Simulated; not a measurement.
# States layer by layer in three layers of black phosphorene

The density of states of three layers of black phosphorene, projected onto the atoms of each layer (PBE-D3(BJ), 10 × 14 k-points in the plane). Symbols along the top name the layers, the dashed line is the Fermi level. The brightest or darkest 1 % of values share one colour.

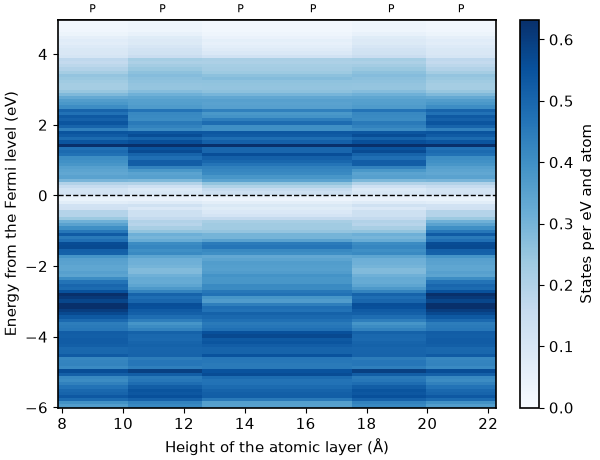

Within 1 eV of the Fermi level the lowest layer holds 0.23 states per eV and atom, the topmost 0.23 and the middle one 0.23.

Unless a measurement is named, the values are calculated.

Run time: 61 s on 4 threads of Arm Neoverse V1, shared host (SCF, bands and DOS, PBE-D3(BJ), P, 12 atoms, k-mesh 10×14×1, cutoff 420 eV).
